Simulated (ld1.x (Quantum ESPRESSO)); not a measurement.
# Pseudopotential generation for Sc (part 2 of 2)

The same run, continued: scandium (Sc, Z = 21), core [Ar], reference valence 3d1 4s2 4p0, valence charge 3. Method: ultrasoft potential, LDA (PZ), scalar-relativistic, made with ld1.x (Quantum ESPRESSO) 7.5.

Output of the test run (extracts), continued:
```
     ---------------------- Testing the pseudopotential ----------------------

     Sc
     scalar relativistic calculation

     atomic number is 21.00   valence charge is  3.00
     dft =PZ   lsd =0 sic =0 latt =0  beta=0.20 tr2=1.0E-14
     mesh =1173 r(mesh) = 100.03074 xmin = -7.00 dx = 0.01250

     n l     nl             e AE (Ry)        e PS (Ry)    De AE-PS (Ry)
     3 2     3D   1( 1.00)       -0.33592       -0.34154        0.00562  !
     1 0     4S   1( 1.00)       -0.36851       -0.37125        0.00274
     2 1     4P   1( 1.00)       -0.15433       -0.15553        0.00120

     eps = 7.4E-15  iter = 13

     Etot =   -1524.425362 Ry,    -762.212681 Ha,  -20740.863658 eV
     Etotps =   -14.297559 Ry,      -7.148780 Ha,    -194.528203 eV
     dEtot_ae =       0.208844 Ry
     dEtot_ps =       0.209450 Ry,   Delta E=      -0.000606 Ry

     Ekin =       2.788079 Ry,       1.394039 Ha,      37.933744 eV
     Encl =      -5.922227 Ry,      -2.961114 Ha,     -80.576009 eV
     Ehrt =       2.459354 Ry,       1.229677 Ha,      33.461211 eV
     Ecxc =     -12.961138 Ry,      -6.480569 Ha,    -176.345260 eV
     (Ecc =     -11.134012 Ry,      -5.567006 Ha,    -151.485957 eV)
     Epseu=      -0.661627 Ry,      -0.330813 Ha,      -9.001888 eV

     ---------------------- End of pseudopotential test ----------------------

     ---------------------- Testing the pseudopotential ----------------------

     Sc
     scalar relativistic calculation

     atomic number is 21.00   valence charge is  3.00
     dft =PZ   lsd =0 sic =0 latt =0  beta=0.20 tr2=1.0E-14
     mesh =1173 r(mesh) = 100.03074 xmin = -7.00 dx = 0.01250

     n l     nl             e AE (Ry)        e PS (Ry)    De AE-PS (Ry)
     3 2     3D   1( 1.50)       -0.16554       -0.15672       -0.00882  !
     1 0     4S   1( 1.50)       -0.28843       -0.29075        0.00232
     2 1     4P   1( 0.00)       -0.09840       -0.10035        0.00195

     eps = 4.5E-15  iter = 10

     Etot =   -1524.586501 Ry,    -762.293251 Ha,  -20743.056075 eV
     Etotps =   -14.455880 Ry,      -7.227940 Ha,    -196.682271 eV
     dEtot_ae =       0.047705 Ry
     dEtot_ps =       0.051129 Ry,   Delta E=      -0.003425 Ry

     Ekin =       3.084968 Ry,       1.542484 Ha,      41.973131 eV
     Encl =      -6.426444 Ry,      -3.213222 Ha,     -87.436223 eV
     Ehrt =       2.819122 Ry,       1.409561 Ha,      38.356105 eV
     Ecxc =     -13.234121 Ry,      -6.617061 Ha,    -180.059394 eV
     (Ecc =     -11.134012 Ry,      -5.567006 Ha,    -151.485957 eV)
     Epseu=      -0.699405 Ry,      -0.349703 Ha,      -9.515891 eV

     ---------------------- End of pseudopotential test ----------------------

     ---------------------- Testing the pseudopotential ----------------------

     Sc
     scalar relativistic calculation

     atomic number is 21.00   valence charge is  3.00
     dft =PZ   lsd =0 sic =0 latt =0  beta=0.20 tr2=1.0E-14
     mesh =1173 r(mesh) = 100.03074 xmin = -7.00 dx = 0.01250

     n l     nl             e AE (Ry)        e PS (Ry)    De AE-PS (Ry)
     3 2     3D   1( 1.00)       -0.82814       -0.87494        0.04680  !
     1 0     4S   1( 0.00)       -0.77797       -0.80266        0.02468  !
     2 1     4P   1( 1.00)       -0.51853       -0.52665        0.00812  !

     eps = 3.4E-15  iter = 12

     Etot =   -1523.857326 Ry,    -761.928663 Ha,  -20733.135136 eV
     Etotps =   -13.718111 Ry,      -6.859055 Ha,    -186.644408 eV
     dEtot_ae =       0.776880 Ry
     dEtot_ps =       0.788898 Ry,   Delta E=      -0.012018 Ry

     Ekin =       3.004238 Ry,       1.502119 Ha,      40.874741 eV
     Encl =      -4.245614 Ry,      -2.122807 Ha,     -57.764522 eV
     Ehrt =       1.267103 Ry,       0.633551 Ha,      17.239813 eV
     Ecxc =     -12.606469 Ry,      -6.303235 Ha,    -171.519750 eV
     (Ecc =     -11.134012 Ry,      -5.567006 Ha,    -151.485957 eV)
     Epseu=      -1.137369 Ry,      -0.568684 Ha,     -15.474690 eV

     ---------------------- End of pseudopotential test ----------------------

     ---------------------- Testing the pseudopotential ----------------------

     Sc
     scalar relativistic calculation

     atomic number is 21.00   valence charge is  3.00
     dft =PZ   lsd =0 sic =0 latt =0  beta=0.20 tr2=1.0E-14
     mesh =1173 r(mesh) = 100.03074 xmin = -7.00 dx = 0.01250

     n l     nl             e AE (Ry)        e PS (Ry)    De AE-PS (Ry)
     3 2     3D   1( 1.00)       -0.41231       -0.43507        0.02277  !
     1 0     4S   1( 0.00)       -0.41281       -0.42378        0.01096  !
     2 1     4P   1( 2.00)       -0.18834       -0.19372        0.00538  !

     eps = 9.6E-15  iter = 15

     Etot =   -1524.205947 Ry,    -762.102974 Ha,  -20737.878373 eV
     Etotps =   -14.074826 Ry,      -7.037413 Ha,    -191.497762 eV
     dEtot_ae =       0.428259 Ry
     dEtot_ps =       0.432184 Ry,   Delta E=      -0.003925 Ry

     Ekin =       3.046746 Ry,       1.523373 Ha,      41.453086 eV
     Encl =      -5.598940 Ry,      -2.799470 Ha,     -76.177454 eV
     Ehrt =       2.275021 Ry,       1.137511 Ha,      30.953238 eV
     Ecxc =     -12.886340 Ry,      -6.443170 Ha,    -175.327588 eV
     (Ecc =     -11.134012 Ry,      -5.567006 Ha,    -151.485957 eV)
     Epseu=      -0.911313 Ry,      -0.455656 Ha,     -12.399043 eV

     ---------------------- End of pseudopotential test ----------------------
```

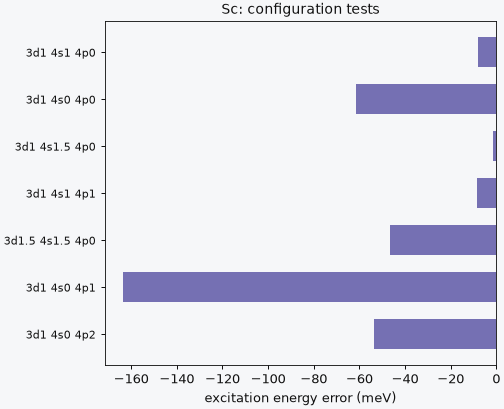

Figure 1. Errors, all-electron minus pseudo, of the energies of valence configurations relative to the unpolarised reference 3d1 4s2 4p0. Not all tests gave a result: test run stopped at test 8 of 9 (negative rho).

- Worst configuration: 3d1 4s0 4p1 (charge +1): the error is -164 meV on an all-electron energy of +10.57 eV relative to the reference, or 1.5 %. The potential isn't sound: its ghost test gives ghost state below the valence levels: p at -232.5 eV.

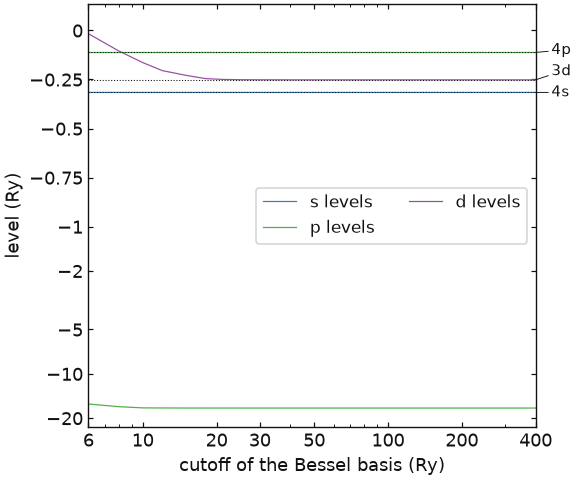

Figure 2. The pseudo-atom Hamiltonian at the reference potential is diagonalised in spherical Bessel functions (20 bohr box) up to the cutoff. Curves: the lowest levels of each channel that holds a bound state. Dotted lines: the all-electron valence levels.

- Ghost states: ghost state below the valence levels: p at -232.5 eV. A ghost is a state of the pseudo-atom that lies below a valence level of its channel, or is bound in a channel without one, and matches no all-electron valence level; bound levels above the valence ones can be real empty states. In Ry: p -17.09.
- Onset of the ghost: the lowest p curve lies clearly below the lowest valence level of its channel already at the lowest cutoff, 6 Ry, and ends at -17.09 Ry.
- All-electron valence levels: 4s: -0.32 Ry; 4p: -0.11 Ry; 3d: -0.25 Ry.

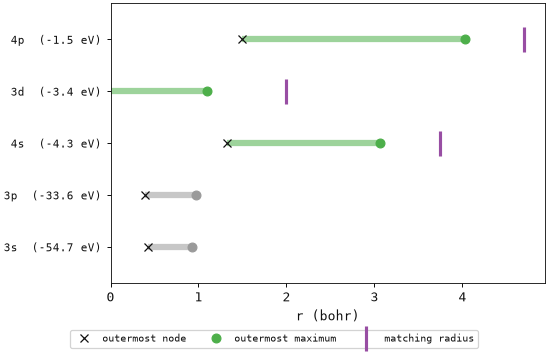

Figure 3. Outer shells of the all-electron reference atom: each bar runs from the outermost node (or the nucleus) to the outermost maximum of u(r); the tick is the radius chosen for the pseudo-wave. Shells without a tick have no pseudo-wave of their own. Levels, nodes and maxima are from ld1.x, scalar-relativistic.

- Radii against the shells: 4s: 3.75 bohr, outside the maximum; 3d: 2.00 bohr, outside the maximum; 4p: 4.70 bohr, outside the maximum.

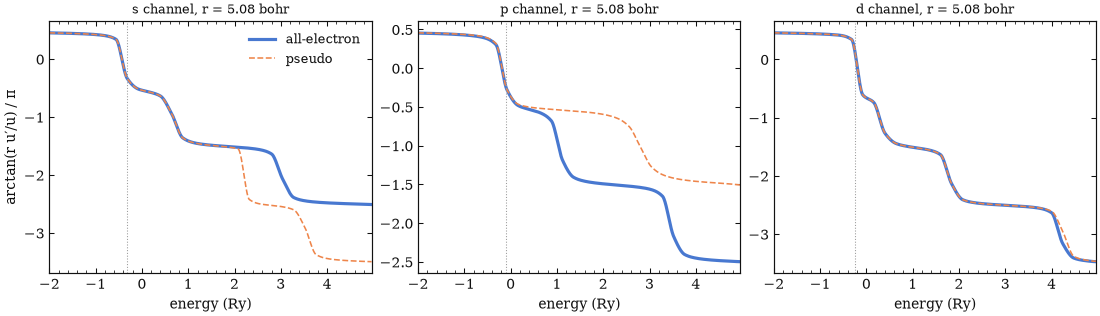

Figure 4. Unwrapped phase arctan(r u′/u) in units of π against energy, all-electron (solid) and pseudo (dashed); the pseudo phase is matched to the all-electron one at the reference energy. Here u = r R(r). A near-vertical step is a level narrower than the spacing of the points behind the curves. The dotted line marks the reference energy of the channel.

- First channel to depart above its reference energy: the p channel: its phase error passes 0.05 rad 0.3 Ry above its reference energy, against 2.3 Ry for s.
- Range over which the phases agree within 0.05 rad: s: up to about 2.0 Ry; p: up to about 0.1 Ry; d: up to about 3.9 Ry.
- Ghost states: Going away from the reference energies, the phases part by more than π/2 in: s at about 2.2 Ry (above its reference energy, pseudo phase lower); p at about 1.1 Ry (above its reference energy, pseudo phase higher). Such a step is either a state that only one of the two atoms has or an ordinary level shifted in energy. The separate test gives: ghost state below the valence levels: p at -232.5 eV. The bound ghosts lie below the range of the plot.

Outcome of the run: generated, with a ghost state.

Run time: the run behind this took 2.8 s of wall time on one thread (processor not recorded).
